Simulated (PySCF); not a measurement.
**SiSe: property calculation**

The run: property calculation of SiSe, SMILES [Si][Se]. Method and program: B3LYP/cc-pVDZ, RKS (PySCF 2.14.0).

The geometry comes from this level: GFN2-xTB.

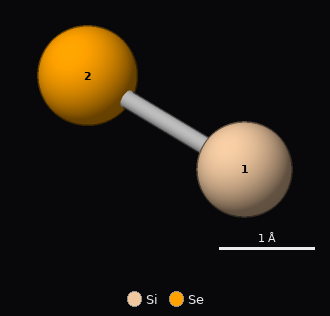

Fig. 1: The structure (ball-and-stick view, seen at an oblique angle; atoms are numbered from 1 in the order of the input). Bond lengths as drawn: Se–Si 2.12 Å.

## The input (calc.py)
```python
import numpy
from pyscf import gto, scf, dft, lo

molecule = gto.M(
    atom='start.xyz',
    verbose=3,
    basis='cc-pvdz',
    max_memory=1860,
    spin=0,
)

calc0 = dft.RKS(molecule, xc='b3lyp')
calc0.conv_tol = 1e-10
calc0.grids.level = 4
calc0.kernel()
if not calc0.converged:
    calc0 = calc0.newton().run(calc0.mo_coeff, calc0.mo_occ)

energy = calc0.e_tot
print('Final energy', energy)
calc0.analyze()
quad = calc0.quad_moment()
occ = calc0.mo_coeff[:, calc0.mo_occ > 0]
iaos = lo.vec_lowdin(lo.iao.iao(molecule, occ), calc0.get_ovlp())
c = iaos.T @ calc0.get_ovlp() @ occ
pop_iao, q_iao = scf.hf.mulliken_pop(lo.iao.reference_mol(molecule), (c * calc0.mo_occ[calc0.mo_occ > 0]) @ c.T, numpy.eye(c.shape[0]), verbose=0)
print('IAO charges', numpy.round(q_iao, 4))
```

## File start.xyz
```
2

Si     0.000000     0.000000     0.000000
Se     0.000000     0.000000     2.124530
```

Hardware: 1 thread of Arm Neoverse V2, 24 GiB of memory available, shared host.

Launch command:
```bash
OMP_NUM_THREADS=1 python calc.py
```

## What the program printed
```
converged SCF energy = -2691.08338991235
Final energy -2691.0833899123454
**** MO energy ****
MO #1   energy= -453.911905969844  occ= 2
MO #2   energy= -66.1887252311551  occ= 2
MO #3   energy= -58.1004350046307  occ= 2
MO #4   energy= -52.1529997101203  occ= 2
MO #5   energy= -52.1529997101201  occ= 2
MO #6   energy= -52.1525778022125  occ= 2
MO #7   energy= -7.82489841319586  occ= 2
MO #8   energy= -5.76472737089276  occ= 2
MO #9   energy= -5.76461523963083  occ= 2
MO #10  energy= -5.7646152396308   occ= 2
MO #11  energy= -5.33062011673027  occ= 2
MO #12  energy= -3.68992801439276  occ= 2
MO #13  energy= -3.68992801439273  occ= 2
MO #14  energy= -3.68497995454643  occ= 2
MO #15  energy= -2.11418446753507  occ= 2
MO #16  energy= -2.11332539309508  occ= 2
MO #17  energy= -2.11332539309502  occ= 2
MO #18  energy= -2.11311061209413  occ= 2
MO #19  energy= -2.1131103200494   occ= 2
MO #20  energy= -0.684847245859884 occ= 2
MO #21  energy= -0.440465192759585 occ= 2
MO #22  energy= -0.275908072060562 occ= 2
MO #23  energy= -0.269808724820644 occ= 2
MO #24  energy= -0.269808724820641 occ= 2
MO #25  energy= -0.0960309267369607 occ= 0
MO #26  energy= -0.0960309267369568 occ= 0
MO #27  energy= 0.0361965778620368 occ= 0
MO #28  energy= 0.207905032371709  occ= 0
MO #29  energy= 0.277178757143808  occ= 0
MO #30  energy= 0.279809531753807  occ= 0
MO #31  energy= 0.279809531753835  occ= 0
MO #32  energy= 0.337475962978215  occ= 0
MO #33  energy= 0.337476116139328  occ= 0
MO #34  energy= 0.341759436063815  occ= 0
MO #35  energy= 0.341759436063821  occ= 0
MO #36  energy= 0.371174507811412  occ= 0
MO #37  energy= 0.47976594585502   occ= 0
MO #38  energy= 0.479765945855038  occ= 0
MO #39  energy= 0.556317423523672  occ= 0
MO #40  energy= 0.559250191020853  occ= 0
MO #41  energy= 0.559250215674382  occ= 0
MO #42  energy= 0.668479483262582  occ= 0
MO #43  energy= 0.736808361352065  occ= 0
MO #44  energy= 0.736808361352087  occ= 0
MO #45  energy= 1.05321859732231   occ= 0
 ** Mulliken atomic charges  **
charge of    0Si =      0.20579
charge of    1Se =     -0.20579
Dipole moment(X, Y, Z, Debye): -0.00000, -0.00000, -1.48485
Traceless quadrupole moment (Debye*A):

IAO charges [ 0.2173 -0.2173]
```

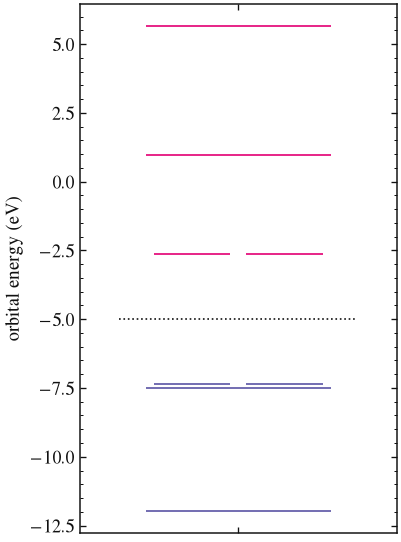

Fig. 2: Orbital energies near the frontier; the dotted line parts filled from empty levels, and levels within 0.02 eV of each other stand side by side. Highest filled −7.34 eV, lowest empty −2.61 eV, 4.73 eV apart.

## Summary

| quantity | value |
| --- | --- |
| outcome | converged |
| total energy | −2691.083390 hartree |
| basis functions | 45 |
| HOMO | −7.34 eV |
| LUMO | −2.61 eV |
| dipole moment | 1.48 D |
| wall time | 2.5 s |
| peak memory | 0.23 GiB |
